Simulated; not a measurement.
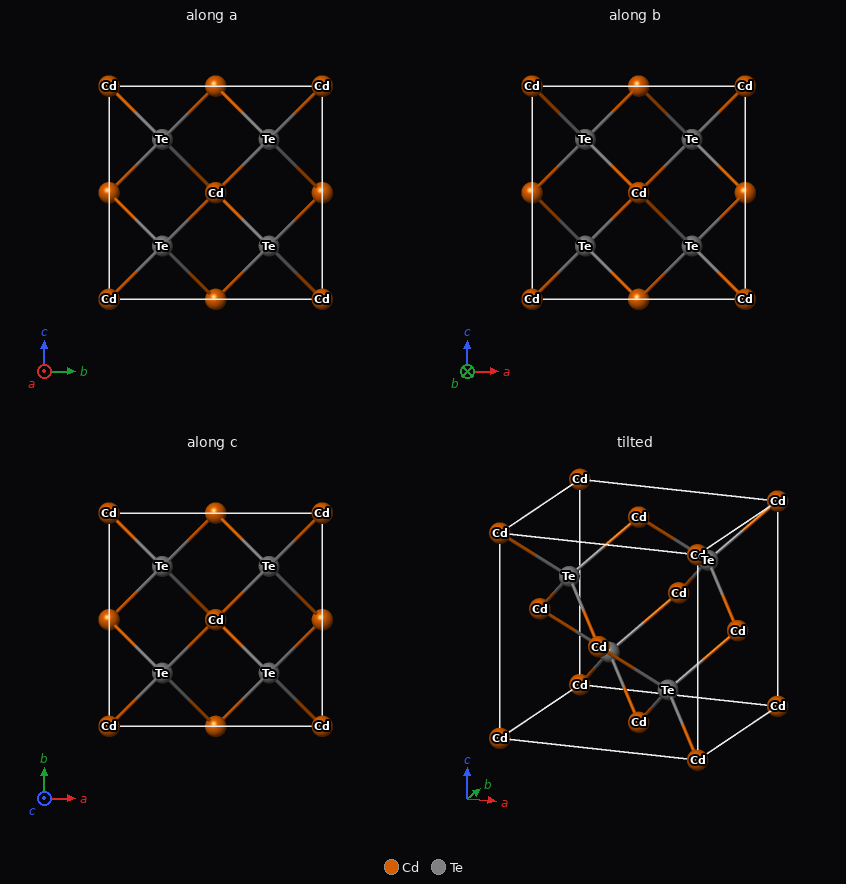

The image is a ball-and-stick drawing of a crystal, viewed along the a axis, along the b axis, along the c axis and slightly off an axis. The edges of the conventional unit cell are marked.

Lattice parameters: a = 6.5599 Å, b = 6.5599 Å, c = 6.5599 Å, α = 90.000°, β = 90.000°, γ = 90.000°.

**Record the structure as a CIF in P1 with every atom of the cell.**

```cif
data_structure
_symmetry_space_group_name_H-M 'P 1'
_symmetry_Int_Tables_number 1
_cell_length_a 6.5599
_cell_length_b 6.5599
_cell_length_c 6.5599
_cell_angle_alpha 90.000
_cell_angle_beta 90.000
_cell_angle_gamma 90.000
_cell_volume 282.29
loop_
_atom_site_label
_atom_site_type_symbol
_atom_site_fract_x
_atom_site_fract_y
_atom_site_fract_z
_atom_site_occupancy
Cd1 Cd 0.0000 0.0000 0.0000 1
Te1 Te 0.2500 0.2500 0.7500 1
Cd2 Cd 0.0000 0.5000 0.5000 1
Te2 Te 0.2500 0.7500 0.2500 1
Cd3 Cd 0.5000 0.0000 0.5000 1
Te3 Te 0.7500 0.2500 0.2500 1
Cd4 Cd 0.5000 0.5000 0.0000 1
Te4 Te 0.7500 0.7500 0.7500 1
```

The model was built from a structure type filled with these elements by a generator (whether the compound takes this form wasn't checked). Earlier steps of the study may have refined or changed the cell and positions. A calculation with the program used it as input.
